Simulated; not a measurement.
## Electronic structure of CdTe in real space

```xyz
6
Lattice="4.4480 0.0000 0.0000 -2.2240 3.8520 0.0000 0.0000 0.0000 10.3275" Properties=species:S:1:pos:R:3 pbc="T T T"
Cd    2.6145    0.0000    3.4425
Cd   -1.3072    2.2642    6.8850
Cd    0.9167    1.5879    0.0000
Te    2.4393    0.0000    8.6062
Te   -1.2197    2.1125    1.7213
Te    1.0043    1.7395    5.1638
```

Space group P3₁21; a generated structure, not necessarily the stable one; computed pressure about 3 GPa in this cell.

Computed with an electronic-structure code, DFT PBE, scalar-relativistic, plane waves, PAW.

In a PAW calculation such maps are meaningful between the atoms, not at the nuclei.

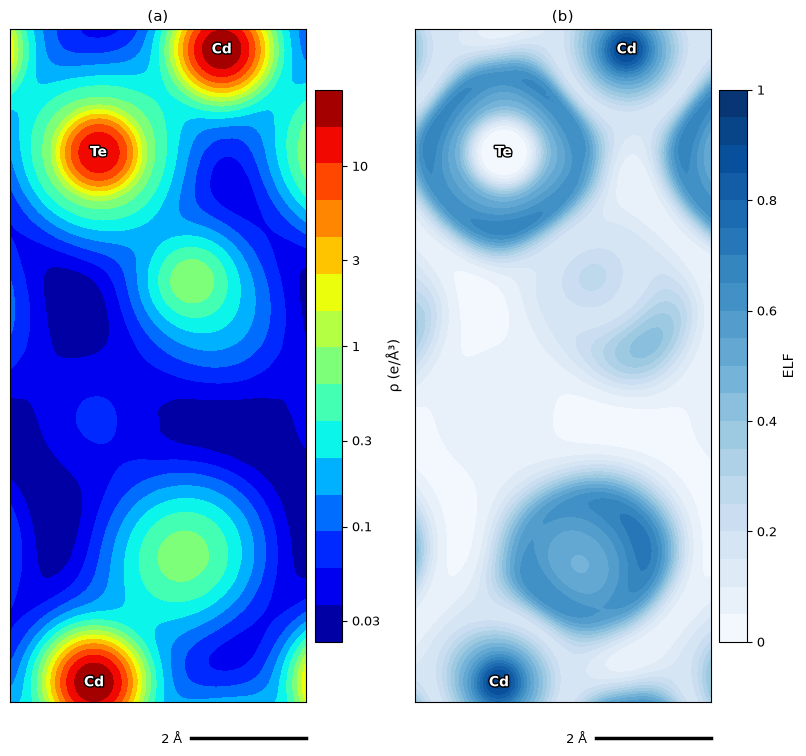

Figure 1. (a) valence pseudo-density; (b) ELF on the (101) plane of the conventional cell.

What does the map show?

Answer.
- Atoms in the plane: Cd and Te.
- Atoms just off the plane (Cd, 0.9 Å away and Te, 0.9 Å away) can leave unmarked features too.
- Cd–Te (2.79 Å): the density is about 0.36 e/Å³ at the midpoint; the ELF is about 0.50 at the midpoint.
- Between the atoms the lowest density in this plane is 0.02 e/Å³.
- The features right at Cd lie inside the PAW spheres, where the map follows smoothed inner orbitals and isn't to be read closely.

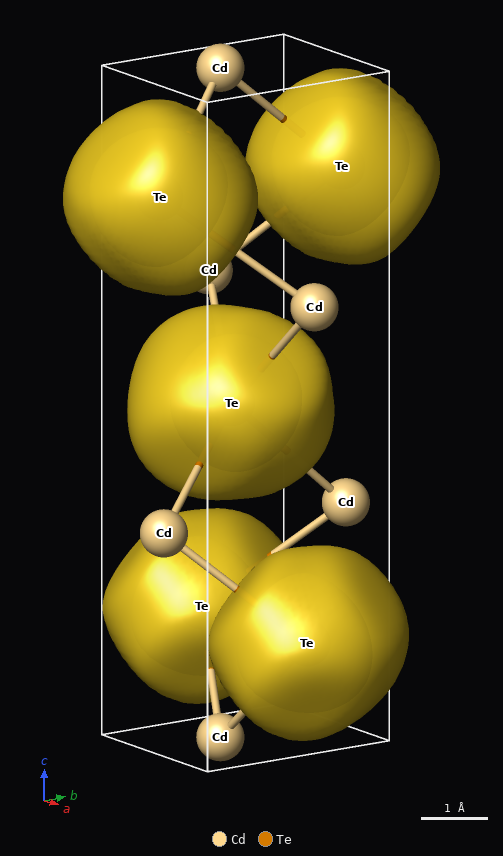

Figure 2. Isosurface of the ELF at 0.55 (yellow), seen slightly off an axis. Core shells and regions of very low density are left out. Sticks mark near contacts.

What do the ELF domains correspond to?

Answer. The surface consists of three regions wrapped around Te (the valence shell of each), counted in one cell of 6 atoms. Any copies at cell faces, edges or corners count once. Profiles from the grid: Cd–Te (2.93 Å): the ELF is about 0.45 at the midpoint and 0.15 at its lowest between the atoms.

Metal or insulator at this level of theory?

Answer. It is gapped, with a Kohn–Sham gap of 0.55 eV on the k-point mesh (the band edges may lie off the mesh, which would make the gap smaller).

The PBE cell relaxation behind this (6 atoms in its input) took 38 s of wall time on 3 threads of Intel Xeon 6975P-C (Granite Rapids), with a peak memory of 0.62 GiB. Command: `dft run input.yaml --threads 3 --pin off --max-ram 9216MiB --backend cpu --events-out ev --progress --plain --runs-dir out`. The host was shared, and the program was a development build.
